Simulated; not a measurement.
## CN on Al(100), ontop start, 2x2 cell: photoemission fingerprints

Aim: how the adsorbate changes the work function, the valence spectrum and the core levels in CN on Al(100), ontop start, 2x2 cell.

Calculated with an electronic-structure code; DFT, PBE, plane-wave PAW, default files, scalar-relativistic.

## 1. The starting structure

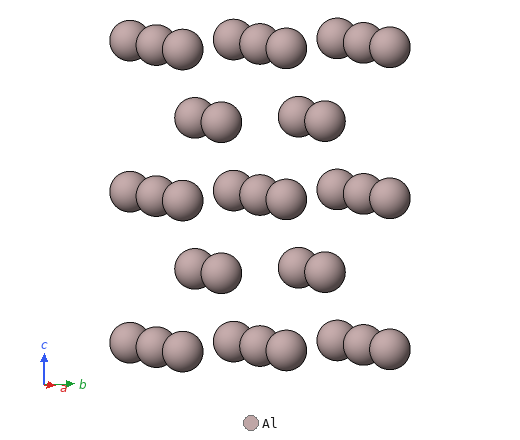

Start, viewed from the side, with the c axis up; aluminium light grey. 2×2×1 cells are drawn. Some periodic images of atoms are drawn too.

The cell holds 5 atoms: 5 Al. Cell: a = 2.857 Å, b = 2.857 Å, c = 23.080 Å, α = 90.0°, β = 90.0°, γ = 90.0°. It derives from Al. Vacuum lies along c.

## 2. The clean face

The clean face is the reference for what the added atoms change.

Input file input.yaml:

```yaml
crystal:
  lattice:
    - [2.856711396, 0.0, 0.0]
    - [0.0, 2.856711396, 0.0]
    - [0.0, 0.0, 23.08]
  atoms:
    - { symbol: Al, position: [0.0, 0.0, 0.675043328] }
    - { symbol: Al, position: [0.5, 0.5, 0.587521664] }
    - { symbol: Al, position: [0.0, 0.0, 0.5] }
    - { symbol: Al, position: [0.5, 0.5, 0.412478336] }
    - { symbol: Al, position: [0.0, 0.0, 0.324956672] }
kpoints:
  mp_grid: { grid: [14, 14, 1] }
scf:
  occupations: { method: fermi_dirac, width: 0.05 }
  n_extra_bands: 12
hamiltonian:
  xc: pbe
  pseudopotentials: { kind: paw }
output:
  forces: true
  write_potential: true
  volumetric_format: []
  dos:
    projected: true
    de: 0.05
    e_range: [-30, 12]
    method: { smearing: { sigma: 0.1, scheme: gaussian } }
efield:
  axis: 3
  dipole_correction: true
relax:
  f_tol: 0.03
  max_steps: 50
  constraints: [{ sites: [2, 3, 4] }]
```

Run with:

```console
dft run input.yaml --threads 4 --pin off --max-ram 12288MiB --backend cpu --events-out ev --progress --plain --runs-dir out
```

Numbers of over 12 decimals in the logs are rounded to 6 here.

Log:

```text
scf.n_extra_bands = 12 over 8 filled bands (N_el = 15.0): the run solves 20 bands
Engine: dft, aarch64-unknown-linux-gnu
Pseudopotentials: kind: paw
Pseudopotential: Al, paw, valence charge 3, recommended cutoff 420 eV (normal), Al.paw
Functional definition: PBE
  parameter kappa = 0.804
  parameter beta = 0.066725
  exchange = pbe_x(kappa = kappa, mu = beta*pi^2/3)
  correlation = pbe_c(beta = beta)
Crystal: 5 atoms, lattice volume = 188.351 Å³
Basis set: ecut = 420 eV, 3697 PW (Γ), exchange–correlation on 40×40×320 points (8 copies of the dense FFT grid, shifted against one another)
Bands: 20, of which v1, the nominal top of the filled ones, is band 8 counted from 1 (7 counted from 0)
Symmetry: 8 space group operations
k-points: 36 of 196
Non-local potential: Al, projectors of the file, l = 0: 2, l = 1: 2, l = 2: 1
PAW form: soft (Blöchl's): semilocal exchange-correlation on the pseudo side does not see the compensation charge
PAW one-centre angular grid: Al, 110 points (default); XC on 64 Gauss nodes
Initial density: superposition of atomic densities (neutral atoms: chi_scale 0, normalization atom), corrected by the library's trained network
Initial wavefunctions: pseudopotential atomic-orbital guess
Functional: x = pbe(κ = 0.804, μ = 0.219515), c = pbe(β = 0.066725)
SCF iter   1: F=—  HF=-2686.563468 eV  |F-HF|=—  |Δ(HF+E_count)|=         —  Δρ=1.00e-3  dr2=5.78e-3  ethr=1.77e-3  p=-0.000 e·Å  D=-1.46e-14 V/Å  ΔV_dip=0.00 eV  dr2_dipole=6.12e-7  V_vac-E_F(+/−)=4.17/4.17 eV  ⟨swp⟩=9.0  Hψ=5499  notcnv=0  defer=48
efield: sawtooth ramp at fractional position 0.9500 (placed from the atoms, in the widest stretch of the axis that holds none; the zero of the levels goes with the place), width 0.1000; the density the first Hamiltonian is built on has a dipole p = -0.000 e·Å; the dipole correction subtracts the counter field D = -1.46e-14 V/Å, which shifts the + side's vacuum level by +0.00 eV against the − side's; the planar-averaged density in the ramp window peaks in size at 1.2e-4 e/Å³
preconditioner: auto → LDOS  [metal: Δε(μ)=0.010 eV  Ē_g=8.641 eV  σ=0.050 eV  W_gap=0.05  n_scr=12 (ndim 8)  ℏωp=10.5 eV  f_vac=0.443  D(μ)=3.04/eV (n_scr^D=12)  β→1.0]
SCF iter   2: F=—  HF=-2686.563273 eV  |F-HF|=—  |Δ(HF+E_count)|=   1.95e-4  Δρ=3.86e-4  dr2=6.46e-4  ethr=3.85e-5  p=-0.000 e·Å  D=-7.08e-7 V/Å  ΔV_dip=0.00 eV  dr2_dipole=4.81e-7  V_vac-E_F(+/−)=4.29/4.29 eV  ⟨swp⟩=2.9  Hψ=1506  notcnv=0  defer=140
SCF iter   3: F=—  HF=-2686.563384 eV  |F-HF|=—  |Δ(HF+E_count)|=   1.11e-4  Δρ=1.05e-4  dr2=1.30e-4  ethr=4.31e-6  p=-0.000 e·Å  D=-2.58e-6 V/Å  ΔV_dip=0.00 eV  dr2_dipole=2.83e-8  V_vac-E_F(+/−)=4.29/4.29 eV  ⟨swp⟩=2.5  Hψ=892  notcnv=0  defer=140
iter 4 did not close the SCF: its close was put off for the readings that it lacked (scf_convergence_deferred on its scf_iter line)
SCF iter   4: F=-2686.563384 eV  HF=-2686.563380 eV  |F-HF|=4.02e-6  |Δ(HF+E_count)|=   3.75e-6  Δρ=3.29e-5  dr2=3.48e-6  ethr=8.69e-7  p=0.000 e·Å  D=7.74e-7 V/Å  ΔV_dip=-0.00 eV  dr2_dipole=1.32e-9  V_vac-E_F(+/−)=4.28/4.28 eV  ⟨swp⟩=2.3  Hψ=771  notcnv=0  defer=139
iter 5 did not close the SCF: its close was put off for the readings that it lacked (scf_convergence_deferred on its scf_iter line)
SCF iter   5: F=-2686.563385 eV  HF=-2686.563385 eV  |F-HF|=2.34e-7  |Δ(HF+E_count)|=   4.92e-6  Δρ=6.50e-6  dr2=1.37e-7  ethr=2.32e-8  p=0.000 e·Å  D=6.46e-8 V/Å  ΔV_dip=-0.00 eV  dr2_dipole=1.14e-10  V_vac-E_F(+/−)=4.28/4.28 eV  ⟨swp⟩=2.5  Hψ=993  notcnv=0  defer=139
SCF iter   6: F=-2686.563385 eV  HF=-2686.563385 eV  |F-HF|=5.95e-9  |Δ(HF+E_count)|=   2.63e-7  Δρ=1.50e-6  dr2=1.34e-8  ethr=9.15e-10  p=0.000 e·Å  D=3.14e-7 V/Å  ΔV_dip=-0.00 eV  dr2_dipole=5.69e-11  V_vac-E_F(+/−)=4.28/4.28 eV  ⟨swp⟩=13.4  Hψ=5200  notcnv=0
SCF 1 converged in 6 iterations: F = -2686.563385 eV  dr2 = 1.34e-8
  greatest PAW one-centre occupation: 0.476 electrons in one spin orbital (limit 2), on the Al atom at site 4 (counted from 0), in its partial waves of l = 0
relax step   1: F+E_penalty+E_count = -2686.56338523 eV  Δ(F+E_penalty+E_count) = +0.000e0 eV  max|allowed force component| = 7.741e-2 eV/Å  Δτ_max = 0.0000 Å  (6 SCF iters, dr2 threshold 2.25e-5 eV, accepted)
Initial density: handed on by an earlier stage of this run
Initial wavefunctions: those handed on with the density
iter 1 solved again at ethr=1.84e-4 eV; its pass at ethr=3.10e-3 eV (dr2=2.76e-2 eV) is discarded
SCF iter   1: F=—  HF=-2686.567429 eV  |F-HF|=—  |Δ(HF+E_count)|=         —  Δρ=9.74e-4  dr2=2.57e-2  ethr=1.84e-4  p=0.000 e·Å  D=3.10e-7 V/Å  ΔV_dip=-0.00 eV  dr2_dipole=6.62e-5  V_vac-E_F(+/−)=4.27/4.27 eV  ⟨swp⟩=2.0  Hψ=3077  notcnv=0  defer=165
efield: sawtooth ramp at fractional position 0.9500 (handed on by an earlier solve), width 0.1000; the density the first Hamiltonian is built on has a dipole p = 0.000 e·Å; the dipole correction subtracts the counter field D = 3.10e-7 V/Å, which shifts the + side's vacuum level by -0.00 eV against the − side's; the planar-averaged density in the ramp window peaks in size at 1.2e-6 e/Å³
preconditioner: auto → LDOS  [metal: Δε(μ)=0.017 eV  Ē_g=8.573 eV  σ=0.050 eV  W_gap=0.08  n_scr=12 (ndim 8)  ℏωp=10.5 eV  f_vac=0.437  D(μ)=3.34/eV (n_scr^D=12)  β→1.0]
SCF iter   2: F=—  HF=-2686.565454 eV  |F-HF|=—  |Δ(HF+E_count)|=   1.98e-3  Δρ=3.57e-4  dr2=1.93e-3  ethr=1.71e-4  p=0.000 e·Å  D=4.79e-4 V/Å  ΔV_dip=-0.01 eV  dr2_dipole=1.66e-4  V_vac-E_F(+/−)=4.28/4.29 eV  ⟨swp⟩=1.7  Hψ=616  notcnv=0  defer=165
SCF iter   3: F=—  HF=-2686.565228 eV  |F-HF|=—  |Δ(HF+E_count)|=   2.25e-4  Δρ=1.48e-4  dr2=2.77e-4  ethr=1.29e-5  p=0.001 e·Å  D=7.01e-4 V/Å  ΔV_dip=-0.02 eV  dr2_dipole=1.55e-5  V_vac-E_F(+/−)=4.27/4.29 eV  ⟨swp⟩=2.0  Hψ=888  notcnv=0  defer=165
SCF iter   4: F=—  HF=-2686.565211 eV  |F-HF|=—  |Δ(HF+E_count)|=   1.75e-5  Δρ=2.12e-5  dr2=3.01e-6  ethr=1.85e-6  p=0.001 e·Å  D=6.05e-4 V/Å  ΔV_dip=-0.01 eV  dr2_dipole=4.41e-8  V_vac-E_F(+/−)=4.27/4.29 eV  ⟨swp⟩=1.6  Hψ=613  notcnv=0  defer=165
SCF iter   5: F=—  HF=-2686.565542 eV  |F-HF|=—  |Δ(HF+E_count)|=   3.31e-4  Δρ=7.79e-6  dr2=4.04e-7  ethr=2.01e-8  p=0.001 e·Å  D=6.04e-4 V/Å  ΔV_dip=-0.01 eV  dr2_dipole=4.14e-8  V_vac-E_F(+/−)=4.27/4.29 eV  ⟨swp⟩=2.1  Hψ=932  notcnv=0  defer=165
SCF iter   6: F=-2686.565542 eV  HF=-2686.565542 eV  |F-HF|=7.24e-9  |Δ(HF+E_count)|=   1.49e-8  Δρ=1.95e-6  dr2=2.69e-8  ethr=6.67e-10  p=0.001 e·Å  D=6.12e-4 V/Å  ΔV_dip=-0.01 eV  dr2_dipole=1.06e-8  V_vac-E_F(+/−)=4.27/4.29 eV  ⟨swp⟩=15.1  Hψ=4861  notcnv=0
SCF 2 converged in 6 iterations: F = -2686.565542 eV  dr2 = 2.69e-8
  greatest PAW one-centre occupation: 0.477 electrons in one spin orbital (limit 2), on the Al atom at site 0 (counted from 0), in its partial waves of l = 0
relax step   2: F+E_penalty+E_count = -2686.56554158 eV  Δ(F+E_penalty+E_count) = -2.156e-3 eV  max|allowed force component| = 2.182e-2 eV/Å  Δτ_max = 0.0635 Å  (6 SCF iters, accepted)
NSCF: frozen V_eff on 36 k-points
the band table was solved once a step of the walk had ended and its energy, with any forces and stress, was formed, with the checks that follow a solve (6160 applications of the Hamiltonian). They found nothing against the state; the energy, forces and stress were not computed again (output.eigenvalues in the input reference)
WARN: The input density's exchange-correlation potential varies sharply where the density is thin. Do not read a vacuum level from v_tot or v_xc, or from such a field of the output density. On a cell that repeats whose density bears no net charge and no dipole along the vacuum's axis use v_es (v_loc + v_h of the components); under efield.dipole_correction with no amplitude use v_es + v_field, which holds any external [...]
SCF converged after 6 iterations
Free energy (F): -2686.565542 eV
Harris-Foulkes:  -2686.565542 eV  (|F-HF|=7.24e-9)
Internal energy: -2686.540505 eV  (E = F + TS)
E sigma→0 (E₀):  -2686.553023 eV
Entropy (-TS):   -0.025036 eV (-5.007 meV/atom)
Fermi energy:    1.121737 eV
Dipole field:    D = 0.000755 V/Å  (p = 0.000786 e·Å, saw-weighted, corrected)
Work function:   Φ+ = 4.2723 eV   Φ− = 4.2897 eV
Levels:          The Fermi level and band energies are counted from a zero that moves with the ramp; work functions are not
--- Per-component energies (eV) ---
  E_band       = -44.783108
  E_kinetic    = 108.490489
  E_local      = -2947.065158  (includes V_loc(G=0)·N_el)
  E_nonlocal   = 52.319272
  E_hartree    = 1450.174429
  E_xc         = -195.653782
  E_vxc        = -140.717444  (∫ρ·V_xc dr)
  E_paw        = -2336.479909  (= ΣΔE_a)
  E_vpaw       = -18.155421  (= ΣTr[D̂ρ^β])
  E_aug_tail   = -0.000011  (compensation charges beyond the density's cutoff)
  E_efield     = 0.000000  (sawtooth field / dipole correction)
  E_vefield    = -0.000208  (∫n·V_field dr)
  E_ewald      = 1181.674165
  E_smearing   = -0.025036  (= −TS)
  E_closure    = -0.000000  (closes the sum)
  Σ components = -2686.565542   (vs F -2686.565542, Δ=0.00e0)
--- Forces (eV/Å), atoms counted from 1 ---
  atom   1  Al    -0.00000000     0.00000000    -0.01418725
  atom   2  Al     0.00000000    -0.00000000     0.02182270
  atom   3  Al     0.00000000     0.00000000     0.08292747
  atom   4  Al    -0.00000000    -0.00000000    -0.00649635
  atom   5  Al    -0.00000000    -0.00000000    -0.08409900
  max |Σ_I F_I| component: 3.24e-5 eV/Å
--- Band table (eV; the first three rows and the last of 36) ---
  k-point 0: bands = [... 4 lower, -2.8504, -0.9852, 2.0760, 4.1664, 5.0401, 6.1710, 6.3111, 6.7111, ... 8 higher]
  k-point 1: bands = [... 4 lower, -2.7607, -0.8995, 2.1603, 4.2520, 5.0173, 5.1425, 5.8641, 6.2814, ... 8 higher]
  k-point 2: bands = [... 4 lower, -2.4922, -0.6429, 2.3760, 3.0957, 3.8695, 4.5609, 5.2711, 5.4119, ... 8 higher]
  k-point 35: bands = [... 4 lower, -0.1533, -0.0682, 0.6085, 0.7750, 0.7750, 1.0606, 2.1221, 2.4564, ... 8 higher]
--- Relaxed structure (2 steps of the walk, 2 accepted, 0 SCFs on fresh bases) ---
  F+E_penalty+E_count = -2686.56554158 eV   max|allowed force component| = 2.182e-2 eV/Å
  atoms:
    - { symbol: Al, position: [4.3180437505245866e-18, 0.0, 0.677794] }
    - { symbol: Al, position: [0.5, 0.5, 0.588761] }
    - { symbol: Al, position: [0.0, 0.0, 0.500000] }
    - { symbol: Al, position: [0.5, 0.5, 0.412478] }
    - { symbol: Al, position: [0.0, 0.0, 0.324957] }
```

Run time: 6.3 s. Hardware: 4 threads of Arm Neoverse V1, shared host; peak memory 0.6 GiB.

Step by step:

| step | energy less that of the first step (eV) | largest force component (eV/Å) |
| --- | --- | --- |
| 1 | 0.0000 | 0.0774 |
| 2 | -0.0022 | 0.0218 |

The run keeps the 8 symmetry operations that it works with, so distortions that break them were not tested.

The atoms that moved most (Å):

| atom | dx | dy | dz | length |
| --- | --- | --- | --- | --- |
| Al1 | 0.000 | 0.000 | 0.063 | 0.063 |
| Al2 | 0.000 | 0.000 | 0.029 | 0.029 |

This step gave:

```
free energy                                    : -2686.5655 eV
energy at zero smearing                        : -2686.5530 eV
smearing term TS                               : 0.02504 eV
Fermi energy                                   : 1.122 eV
symmetry operations                            : 8
zero of energy                                 : Fermi level
share of occupied states in no projected shell : 0.015 of the occupied states in the window
DOS at the Fermi level                         : 3.269 states/eV/cell
work function, upper face                      : 4.274 eV
work function, lower face                      : 4.288 eV
```

The planar mean, electrostatic potential oscillates, so the rows of the table below give means over windows of 2.02 Å about each position, cut where the curve ends. Its maxima inside the range that stand out by 2 % of the span (Å: eV): 8.5: -2.07, 10.5: -2.07, 12.5: -1.86, 14.6: -1.86. Its minima: 7.5: -5.87, 9.5: -6.07, 11.5: -6.08, 13.6: -6.05, 15.6: -5.87.

From the Fermi level. Table of planar mean, electrostatic potential by z; means over each step:

| z (Å) | planar mean, electrostatic potential (eV) |
| --- | --- |
| 1.01 | 4.29 |
| 3.03 | 4.29 |
| 5.05 | 4.03 |
| 7.07 | -3.08 |
| 9.09 | -4.63 |
| 11.11 | -4.64 |
| 13.13 | -4.53 |
| 15.15 | -4.38 |
| 17.17 | 2.00 |
| 19.19 | 4.26 |
| 21.21 | 4.27 |

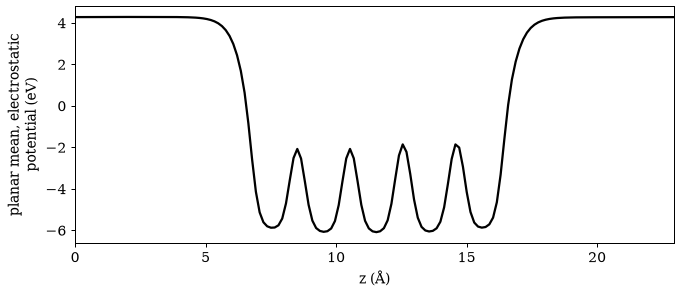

Planar mean, electrostatic potential, plotted against z.

The spectra weight each projected shell by its atomic cross section (Dirac–Hartree–Slater) and angular factor, for unpolarised light with the analyser at 60° from the beam. Broadening, on top of any smearing of the DOS itself: a Gaussian of 0.45 eV and a Lorentzian of 0.05 eV plus 0.03 times the binding energy (full widths), Fermi edge at 77 K. Each atom is damped by exp[−depth/(λ cos θ)], θ = 30° from the normal, λ from the universal curve. Curves are cut 10 eV under the photon energy, above any shell that the free atom's threshold puts out of reach, or at the lower edge of the window: 11.2 eV at 21.2 eV, 12.5 eV at 150 eV, 12.5 eV at 1253.6 eV, 12.5 eV at 1486.7 eV and 12.5 eV at 5950 eV. Dipole terms alone, which is rough above 3 keV; no background, satellites or final-state effects.

Share of each shell in the spectrum's area (%), by photon energy:

| shell | 21.2 eV | 150 eV | 1253.6 eV | 1486.7 eV | 5950 eV |
| --- | --- | --- | --- | --- | --- |
| Al 3s | 56.0 | 44.4 | 80.0 | 82.4 | 94.6 |
| Al 3p | 44.0 | 55.6 | 20.0 | 17.6 | 5.4 |

Cross sections used, in Mb an electron:

| shell | 21.2 eV | 150 eV | 1253.6 eV | 1486.7 eV | 5950 eV |
| --- | --- | --- | --- | --- | --- |
| Al 3s | 0.15 | 0.028 | 5.1e-4 | 3.5e-4 | 1.0e-5 |
| Al 3p | 0.070 | 0.018 | 6.9e-5 | 4.0e-5 | 3.1e-7 |

At the Fermi level the DOS is 3.27 states/eV a cell, and on the broadened curves Al 3p holds 72 % of the total there.

(Continued in part 2 of 5.)

[Logs are printed without paths, hosts, clocks, repeated set-up lines and the standing remarks that a program may print on its own settings, such as how far it seeks lower states.]

[Hosts, paths, dates, database ids (printed as entryN), source tags and the programs' standing remarks are cut or masked in the printed files.]

[Maps of the electrostatic potential energy from the program leave out the sawtooth potential of an applied field or a dipole correction, so their vacuum need not be flat; work functions include it.]
